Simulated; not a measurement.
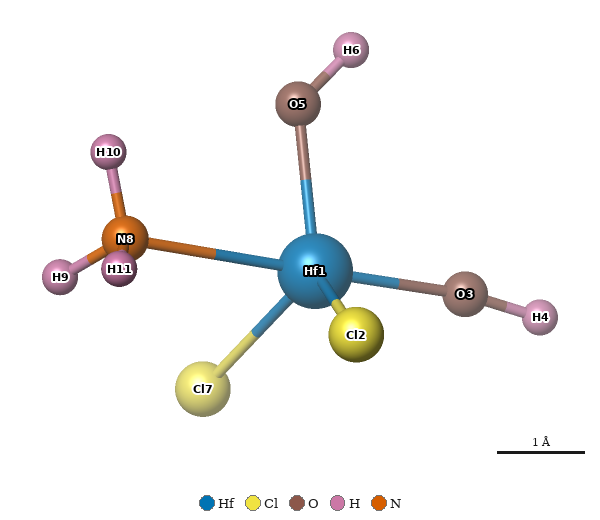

*The input geometry (ball-and-stick view, seen at a tilt; atoms are numbered from 1 in the order of the input). Sticks mark near contacts.*

Bond lengths as drawn: Cl–Hf 2.42 Å, Hf–N 2.45 Å, Hf–O 1.93 to 1.96 Å, H–N 1.03 Å and H–O 0.97 Å.

Molecular dynamics of HfNH5Cl2O2 (part 1 of 3)

The run: molecular dynamics of HfNH5Cl2O2. Method and program: RKS PBE/def2-SVP.

It belongs to a series of runs on one base structure; here: dynamics from the highest image of the converged band. Figures and captions count atoms from 1; the log counts them from 0 in places.

Output:
```
Engine: dft, x86_64-unknown-linux-gnu
Functional definition: PBE
  parameter kappa = 0.804
  parameter beta = 0.06672455060314922
  exchange = pbe_x(kappa = kappa, mu = beta*pi^2/3)
  correlation = pbe_c(beta = beta)
1452 factors; their error is unknown
mean field evaluation 1: about -31981.2060 eV, gradient 9.8e1 eV
mean field evaluation 2: about -31800.1450 eV, gradient 2.9e2 eV
mean field evaluation 4: about -31997.2906 eV, gradient 2.6e1 eV
mean field evaluation 8: about -31998.6863 eV, gradient 4.3e-1 eV
mean field evaluation 16: about -31998.5903 eV, gradient 2.3e-3 eV
mean field -31998.59034687 eV, -1175.9265058241 hartree, gradient 1.3e-5 eV, S^2 0.000000; 0 other end points of the search recorded, 0 dependent functions left out
the calculation of the forces begins
reference -31998.59043194 eV, -1175.9265089504 hartree; 37, 37 occupied and 98, 98 virtual orbitals, 1452 factors
md step     0: t =     0.00 fs  T =   300.0 K  F+E_penalty+E_count = -31998.59034687 eV  E_kin = 0.349002 eV  conserved = -31998.24134488 eV  (31 SCF iters)
these checks for a lower state are left out or cut short: starts, cluster_reference, orbital_swaps, neighbouring_geometries, increment
1452 factors; their error is unknown
mean field -31998.58689215 eV, -1175.9263788653 hartree, gradient 1.5e-5 eV, S^2 0.000000; 0 other end points of the search recorded, 0 dependent functions left out
the calculation of the forces begins
reference -31998.58697718 eV, -1175.9263819902 hartree; 37, 37 occupied and 98, 98 virtual orbitals, 1452 factors
md step     1: t =     0.50 fs  T =   297.1 K  F+E_penalty+E_count = -31998.58689215 eV  E_kin = 0.345650 eV  conserved = -31998.24124191 eV  (32 SCF iters)
[... from here on the SCF iterations and repeated set-up lines of each step are left out, up to the last step ...]
md step     2: t =     1.00 fs  T =   289.6 K  F+E_penalty+E_count = -31998.57795614 eV  E_kin = 0.336948 eV  conserved = -31998.24100831 eV  (32 SCF iters)
md step     3: t =     1.50 fs  T =   280.6 K  F+E_penalty+E_count = -31998.56713354 eV  E_kin = 0.326382 eV  conserved = -31998.24075196 eV  (32 SCF iters)
md step     4: t =     2.00 fs  T =   273.2 K  F+E_penalty+E_count = -31998.55840621 eV  E_kin = 0.317826 eV  conserved = -31998.24058033 eV  (32 SCF iters)
md step     5: t =     2.50 fs  T =   269.8 K  F+E_penalty+E_count = -31998.55445586 eV  E_kin = 0.313896 eV  conserved = -31998.24055938 eV  (32 SCF iters)
md step     6: t =     3.00 fs  T =   270.7 K  F+E_penalty+E_count = -31998.55561923 eV  E_kin = 0.314927 eV  conserved = -31998.24069178 eV  (32 SCF iters)
md step     7: t =     3.50 fs  T =   274.1 K  F+E_penalty+E_count = -31998.55984020 eV  E_kin = 0.318921 eV  conserved = -31998.24091898 eV  (32 SCF iters)
md step     8: t =     4.00 fs  T =   277.2 K  F+E_penalty+E_count = -31998.56359099 eV  E_kin = 0.322447 eV  conserved = -31998.24114385 eV  (32 SCF iters)
md step     9: t =     4.50 fs  T =   276.9 K  F+E_penalty+E_count = -31998.56340270 eV  E_kin = 0.322137 eV  conserved = -31998.24126595 eV  (32 SCF iters)
md step    10: t =     5.00 fs  T =   271.8 K  F+E_penalty+E_count = -31998.55743775 eV  E_kin = 0.316216 eV  conserved = -31998.24122132 eV  (32 SCF iters)
md step    11: t =     5.50 fs  T =   262.6 K  F+E_penalty+E_count = -31998.54646261 eV  E_kin = 0.305444 eV  conserved = -31998.24101844 eV  (32 SCF iters)
md step    12: t =     6.00 fs  T =   251.8 K  F+E_penalty+E_count = -31998.53367585 eV  E_kin = 0.292927 eV  conserved = -31998.24074918 eV  (31 SCF iters)
md step    13: t =     6.50 fs  T =   243.0 K  F+E_penalty+E_count = -31998.52326259 eV  E_kin = 0.282711 eV  conserved = -31998.24055131 eV  (32 SCF iters)
md step    14: t =     7.00 fs  T =   238.7 K  F+E_penalty+E_count = -31998.51827650 eV  E_kin = 0.277745 eV  conserved = -31998.24053106 eV  (32 SCF iters)
md step    15: t =     7.50 fs  T =   239.3 K  F+E_penalty+E_count = -31998.51903077 eV  E_kin = 0.278336 eV  conserved = -31998.24069465 eV  (32 SCF iters)
md step    16: t =     8.00 fs  T =   242.5 K  F+E_penalty+E_count = -31998.52300040 eV  E_kin = 0.282053 eV  conserved = -31998.24094773 eV  (32 SCF iters)
md step    17: t =     8.50 fs  T =   245.1 K  F+E_penalty+E_count = -31998.52625786 eV  E_kin = 0.285101 eV  conserved = -31998.24115707 eV  (32 SCF iters)
md step    18: t =     9.00 fs  T =   244.4 K  F+E_penalty+E_count = -31998.52551199 eV  E_kin = 0.284285 eV  conserved = -31998.24122742 eV  (32 SCF iters)
md step    19: t =     9.50 fs  T =   239.4 K  F+E_penalty+E_count = -31998.51959990 eV  E_kin = 0.278459 eV  conserved = -31998.24114088 eV  (30 SCF iters)
md step    20: t =    10.00 fs  T =   231.1 K  F+E_penalty+E_count = -31998.50979773 eV  E_kin = 0.268846 eV  conserved = -31998.24095160 eV  (32 SCF iters)
md step    21: t =    10.50 fs  T =   222.0 K  F+E_penalty+E_count = -31998.49900547 eV  E_kin = 0.258255 eV  conserved = -31998.24075029 eV  (31 SCF iters)
md step    22: t =    11.00 fs  T =   214.7 K  F+E_penalty+E_count = -31998.49033683 eV  E_kin = 0.249714 eV  conserved = -31998.24062306 eV  (31 SCF iters)
md step    23: t =    11.50 fs  T =   210.7 K  F+E_penalty+E_count = -31998.48577378 eV  E_kin = 0.245157 eV  conserved = -31998.24061721 eV  (32 SCF iters)
md step    24: t =    12.00 fs  T =   210.3 K  F+E_penalty+E_count = -31998.48541453 eV  E_kin = 0.244686 eV  conserved = -31998.24072817 eV  (32 SCF iters)
md step    25: t =    12.50 fs  T =   212.0 K  F+E_penalty+E_count = -31998.48754117 eV  E_kin = 0.246637 eV  conserved = -31998.24090459 eV  (32 SCF iters)
md step    26: t =    13.00 fs  T =   213.5 K  F+E_penalty+E_count = -31998.48942963 eV  E_kin = 0.248362 eV  conserved = -31998.24106789 eV  (32 SCF iters)
md step    27: t =    13.50 fs  T =   212.7 K  F+E_penalty+E_count = -31998.48858398 eV  E_kin = 0.247442 eV  conserved = -31998.24114203 eV  (32 SCF iters)
md step    28: t =    14.00 fs  T =   208.7 K  F+E_penalty+E_count = -31998.48391422 eV  E_kin = 0.242826 eV  conserved = -31998.24108828 eV  (32 SCF iters)
md step    29: t =    14.50 fs  T =   202.3 K  F+E_penalty+E_count = -31998.47631124 eV  E_kin = 0.235380 eV  conserved = -31998.24093156 eV  (32 SCF iters)
md step    30: t =    15.00 fs  T =   195.5 K  F+E_penalty+E_count = -31998.46823503 eV  E_kin = 0.227479 eV  conserved = -31998.24075565 eV  (32 SCF iters)
md step    31: t =    15.50 fs  T =   190.6 K  F+E_penalty+E_count = -31998.46242309 eV  E_kin = 0.221767 eV  conserved = -31998.24065576 eV  (32 SCF iters)
md step    32: t =    16.00 fs  T =   188.9 K  F+E_penalty+E_count = -31998.46043820 eV  E_kin = 0.219760 eV  conserved = -31998.24067851 eV  (31 SCF iters)
md step    33: t =    16.50 fs  T =   190.1 K  F+E_penalty+E_count = -31998.46195005 eV  E_kin = 0.221153 eV  conserved = -31998.24079713 eV  (32 SCF iters)
md step    34: t =    17.00 fs  T =   192.7 K  F+E_penalty+E_count = -31998.46512462 eV  E_kin = 0.224186 eV  conserved = -31998.24093912 eV  (32 SCF iters)
md step    35: t =    17.50 fs  T =   194.9 K  F+E_penalty+E_count = -31998.46772632 eV  E_kin = 0.226691 eV  conserved = -31998.24103507 eV  (32 SCF iters)
md step    36: t =    18.00 fs  T =   195.3 K  F+E_penalty+E_count = -31998.46820323 eV  E_kin = 0.227152 eV  conserved = -31998.24105094 eV  (32 SCF iters)
md step    37: t =    18.50 fs  T =   193.6 K  F+E_penalty+E_count = -31998.46624281 eV  E_kin = 0.225249 eV  conserved = -31998.24099369 eV  (32 SCF iters)
md step    38: t =    19.00 fs  T =   190.6 K  F+E_penalty+E_count = -31998.46268501 eV  E_kin = 0.221786 eV  conserved = -31998.24089928 eV  (31 SCF iters)
md step    39: t =    19.50 fs  T =   187.5 K  F+E_penalty+E_count = -31998.45896868 eV  E_kin = 0.218155 eV  conserved = -31998.24081338 eV  (31 SCF iters)
md step    40: t =    20.00 fs  T =   185.4 K  F+E_penalty+E_count = -31998.45641608 eV  E_kin = 0.215643 eV  conserved = -31998.24077269 eV  (31 SCF iters)
md step    41: t =    20.50 fs  T =   184.7 K  F+E_penalty+E_count = -31998.45565269 eV  E_kin = 0.214860 eV  conserved = -31998.24079315 eV  (32 SCF iters)
md step    42: t =    21.00 fs  T =   185.2 K  F+E_penalty+E_count = -31998.45635649 eV  E_kin = 0.215491 eV  conserved = -31998.24086578 eV  (32 SCF iters)
md step    43: t =    21.50 fs  T =   186.1 K  F+E_penalty+E_count = -31998.45740775 eV  E_kin = 0.216449 eV  conserved = -31998.24095827 eV  (32 SCF iters)
md step    44: t =    22.00 fs  T =   186.0 K  F+E_penalty+E_count = -31998.45740520 eV  E_kin = 0.216381 eV  conserved = -31998.24102425 eV  (32 SCF iters)
md step    45: t =    22.50 fs  T =   184.3 K  F+E_penalty+E_count = -31998.45538499 eV  E_kin = 0.214361 eV  conserved = -31998.24102428 eV  (32 SCF iters)
md step    46: t =    23.00 fs  T =   180.9 K  F+E_penalty+E_count = -31998.45140461 eV  E_kin = 0.210450 eV  conserved = -31998.24095429 eV  (32 SCF iters)
md step    47: t =    23.50 fs  T =   176.8 K  F+E_penalty+E_count = -31998.44657559 eV  E_kin = 0.205717 eV  conserved = -31998.24085824 eV  (32 SCF iters)
md step    48: t =    24.00 fs  T =   173.3 K  F+E_penalty+E_count = -31998.44238119 eV  E_kin = 0.201578 eV  conserved = -31998.24080342 eV  (32 SCF iters)
md step    49: t =    24.50 fs  T =   170.9 K  F+E_penalty+E_count = -31998.43967021 eV  E_kin = 0.198843 eV  conserved = -31998.24082733 eV  (32 SCF iters)
md step    50: t =    25.00 fs  T =   169.5 K  F+E_penalty+E_count = -31998.43810198 eV  E_kin = 0.197197 eV  conserved = -31998.24090495 eV  (32 SCF iters)
md step    51: t =    25.50 fs  T =   168.1 K  F+E_penalty+E_count = -31998.43651156 eV  E_kin = 0.195540 eV  conserved = -31998.24097163 eV  (32 SCF iters)
md step    52: t =    26.00 fs  T =   165.8 K  F+E_penalty+E_count = -31998.43386568 eV  E_kin = 0.192887 eV  conserved = -31998.24097838 eV  (32 SCF iters)
md step    53: t =    26.50 fs  T =   162.5 K  F+E_penalty+E_count = -31998.43000748 eV  E_kin = 0.189082 eV  conserved = -31998.24092573 eV  (32 SCF iters)
md step    54: t =    27.00 fs  T =   158.9 K  F+E_penalty+E_count = -31998.42567977 eV  E_kin = 0.184827 eV  conserved = -31998.24085251 eV  (32 SCF iters)
md step    55: t =    27.50 fs  T =   155.7 K  F+E_penalty+E_count = -31998.42196175 eV  E_kin = 0.181160 eV  conserved = -31998.24080194 eV  (32 SCF iters)
md step    56: t =    28.00 fs  T =   153.7 K  F+E_penalty+E_count = -31998.41961178 eV  E_kin = 0.178816 eV  conserved = -31998.24079584 eV  (32 SCF iters)
md step    57: t =    28.50 fs  T =   152.9 K  F+E_penalty+E_count = -31998.41871380 eV  E_kin = 0.177884 eV  conserved = -31998.24083013 eV  (32 SCF iters)
md step    58: t =    29.00 fs  T =   152.9 K  F+E_penalty+E_count = -31998.41871913 eV  E_kin = 0.177834 eV  conserved = -31998.24088550 eV  (32 SCF iters)
md step    59: t =    29.50 fs  T =   152.8 K  F+E_penalty+E_count = -31998.41873805 eV  E_kin = 0.177797 eV  conserved = -31998.24094067 eV  (32 SCF iters)
md step    60: t =    30.00 fs  T =   152.1 K  F+E_penalty+E_count = -31998.41788493 eV  E_kin = 0.176907 eV  conserved = -31998.24097821 eV  (32 SCF iters)
md step    61: t =    30.50 fs  T =   150.1 K  F+E_penalty+E_count = -31998.41557647 eV  E_kin = 0.174593 eV  conserved = -31998.24098303 eV  (32 SCF iters)
md step    62: t =    31.00 fs  T =   146.9 K  F+E_penalty+E_count = -31998.41178252 eV  E_kin = 0.170839 eV  conserved = -31998.24094326 eV  (32 SCF iters)
md step    63: t =    31.50 fs  T =   143.0 K  F+E_penalty+E_count = -31998.40719312 eV  E_kin = 0.166331 eV  conserved = -31998.24086254 eV  (32 SCF iters)
md step    64: t =    32.00 fs  T =   139.5 K  F+E_penalty+E_count = -31998.40311882 eV  E_kin = 0.162344 eV  conserved = -31998.24077516 eV  (32 SCF iters)
md step    65: t =    32.50 fs  T =   137.7 K  F+E_penalty+E_count = -31998.40092693 eV  E_kin = 0.160187 eV  conserved = -31998.24074013 eV  (32 SCF iters)
md step    66: t =    33.00 fs  T =   137.8 K  F+E_penalty+E_count = -31998.40114532 eV  E_kin = 0.160345 eV  conserved = -31998.24080015 eV  (32 SCF iters)
md step    67: t =    33.50 fs  T =   139.2 K  F+E_penalty+E_count = -31998.40284785 eV  E_kin = 0.161912 eV  conserved = -31998.24093588 eV  (32 SCF iters)
md step    68: t =    34.00 fs  T =   140.0 K  F+E_penalty+E_count = -31998.40397298 eV  E_kin = 0.162908 eV  conserved = -31998.24106520 eV  (32 SCF iters)
md step    69: t =    34.50 fs  T =   138.8 K  F+E_penalty+E_count = -31998.40255883 eV  E_kin = 0.161459 eV  conserved = -31998.24110017 eV  (32 SCF iters)
md step    70: t =    35.00 fs  T =   135.0 K  F+E_penalty+E_count = -31998.39806265 eV  E_kin = 0.157051 eV  conserved = -31998.24101154 eV  (32 SCF iters)
md step    71: t =    35.50 fs  T =   129.8 K  F+E_penalty+E_count = -31998.39180888 eV  E_kin = 0.150961 eV  conserved = -31998.24084801 eV  (32 SCF iters)
md step    72: t =    36.00 fs  T =   125.1 K  F+E_penalty+E_count = -31998.38627000 eV  E_kin = 0.145570 eV  conserved = -31998.24069995 eV  (32 SCF iters)
md step    73: t =    36.50 fs  T =   123.0 K  F+E_penalty+E_count = -31998.38370330 eV  E_kin = 0.143061 eV  conserved = -31998.24064193 eV  (32 SCF iters)
md step    74: t =    37.00 fs  T =   124.0 K  F+E_penalty+E_count = -31998.38500506 eV  E_kin = 0.144311 eV  conserved = -31998.24069393 eV  (32 SCF iters)
md step    75: t =    37.50 fs  T =   127.7 K  F+E_penalty+E_count = -31998.38937795 eV  E_kin = 0.148556 eV  conserved = -31998.24082146 eV  (32 SCF iters)
md step    76: t =    38.00 fs  T =   132.3 K  F+E_penalty+E_count = -31998.39484034 eV  E_kin = 0.153877 eV  conserved = -31998.24096291 eV  (32 SCF iters)
md step    77: t =    38.50 fs  T =   135.9 K  F+E_penalty+E_count = -31998.39917495 eV  E_kin = 0.158113 eV  conserved = -31998.24106156 eV  (32 SCF iters)
md step    78: t =    39.00 fs  T =   137.3 K  F+E_penalty+E_count = -31998.40083062 eV  E_kin = 0.159747 eV  conserved = -31998.24108323 eV  (32 SCF iters)
md step    79: t =    39.50 fs  T =   136.2 K  F+E_penalty+E_count = -31998.39948123 eV  E_kin = 0.158461 eV  conserved = -31998.24102020 eV  (32 SCF iters)
md step    80: t =    40.00 fs  T =   133.5 K  F+E_penalty+E_count = -31998.39615556 eV  E_kin = 0.155265 eV  conserved = -31998.24089098 eV  (32 SCF iters)
md step    81: t =    40.50 fs  T =   130.8 K  F+E_penalty+E_count = -31998.39292314 eV  E_kin = 0.152181 eV  conserved = -31998.24074260 eV  (32 SCF iters)
md step    82: t =    41.00 fs  T =   130.2 K  F+E_penalty+E_count = -31998.39211818 eV  E_kin = 0.151472 eV  conserved = -31998.24064623 eV  (32 SCF iters)
md step    83: t =    41.50 fs  T =   132.9 K  F+E_penalty+E_count = -31998.39522117 eV  E_kin = 0.154554 eV  conserved = -31998.24066712 eV  (32 SCF iters)
md step    84: t =    42.00 fs  T =   138.4 K  F+E_penalty+E_count = -31998.40187730 eV  E_kin = 0.161060 eV  conserved = -31998.24081705 eV  (32 SCF iters)
md step    85: t =    42.50 fs  T =   145.0 K  F+E_penalty+E_count = -31998.40975414 eV  E_kin = 0.168725 eV  conserved = -31998.24102904 eV  (32 SCF iters)
md step    86: t =    43.00 fs  T =   149.9 K  F+E_penalty+E_count = -31998.41558003 eV  E_kin = 0.174390 eV  conserved = -31998.24118974 eV  (32 SCF iters)
md step    87: t =    43.50 fs  T =   151.0 K  F+E_penalty+E_count = -31998.41686988 eV  E_kin = 0.175660 eV  conserved = -31998.24120997 eV  (31 SCF iters)
md step    88: t =    44.00 fs  T =   148.0 K  F+E_penalty+E_count = -31998.41328491 eV  E_kin = 0.172206 eV  conserved = -31998.24107922 eV  (32 SCF iters)
md step    89: t =    44.50 fs  T =   142.6 K  F+E_penalty+E_count = -31998.40680761 eV  E_kin = 0.165941 eV  conserved = -31998.24086695 eV  (32 SCF iters)
md step    90: t =    45.00 fs  T =   137.5 K  F+E_penalty+E_count = -31998.40069257 eV  E_kin = 0.160014 eV  conserved = -31998.24067886 eV  (32 SCF iters)
md step    91: t =    45.50 fs  T =   135.2 K  F+E_penalty+E_count = -31998.39784569 eV  E_kin = 0.157245 eV  conserved = -31998.24060029 eV  (32 SCF iters)
md step    92: t =    46.00 fs  T =   136.5 K  F+E_penalty+E_count = -31998.39949729 eV  E_kin = 0.158839 eV  conserved = -31998.24065835 eV  (32 SCF iters)
md step    93: t =    46.50 fs  T =   140.9 K  F+E_penalty+E_count = -31998.40476146 eV  E_kin = 0.163943 eV  conserved = -31998.24081810 eV  (32 SCF iters)
these checks for a lower state are left out or cut short: starts, cluster_reference, orbital_swaps, neighbouring_geometries, increment
1452 factors; their error is unknown
mean field -31998.41116220 eV, -1175.9199209088 hartree, gradient 1.5e-5 eV, S^2 0.000000; 0 other end points of the search recorded, 0 dependent functions left out
the calculation of the forces begins
reference -31998.41124557 eV, -1175.9199239724 hartree; 37, 37 occupied and 98, 98 virtual orbitals, 1452 factors
1452 factors; their error is unknown
mean field evaluation 768: about -31998.5115 eV, gradient 3.2e-1 eV
mean field -31998.41116220 eV, -1175.9199209088 hartree, gradient 1.4e-5 eV, S^2 0.000000; 1 other end points of the search recorded, 0 dependent functions left out
the calculation of the forces begins
reference -31998.41124557 eV, -1175.9199239724 hartree; 37, 37 occupied and 98, 98 virtual orbitals, 1452 factors
md step    94: t =    47.00 fs  T =   146.3 K  F+E_penalty+E_count = -31998.41116220 eV  E_kin = 0.170156 eV  conserved = -31998.24100611 eV  (32 SCF iters)
```

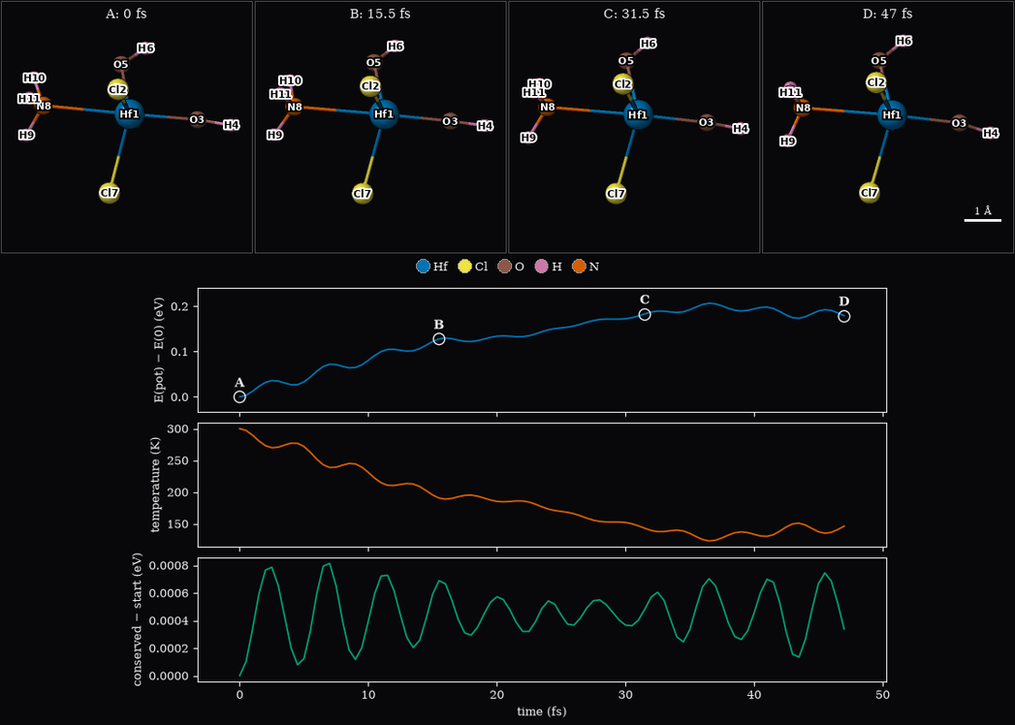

*Frames of the molecular dynamics (ball-and-stick, seen at a tilt) above the curves, on which the letters mark them.*

The trajectory kept here has 95 frames over 47 fs. The temperature starts at 300 K, ranges from 123 to 300 K and averages 145 K over the second half. The potential energy ends 0.179 eV above its first value. The conserved quantity stays within 0.00081 eV. After an unweighted best fit of the last frame on the first, the root-mean-square displacement is 0.30 Å, and H4 has moved furthest (0.48 Å).

The PBE/def2-SVP dynamics run behind this (11 atoms in its input) took 4.8 min on 4 threads of Intel Xeon Platinum 8259CL (Skylake/Cascade Lake), with a peak memory of 0.24 GiB. The command was `dft run input.yaml --threads 4 --pin off --max-ram 5120MiB --backend cpu --events-out ev --progress --plain --runs-dir out`. The host was shared, so the time is rough. The program was a development build.
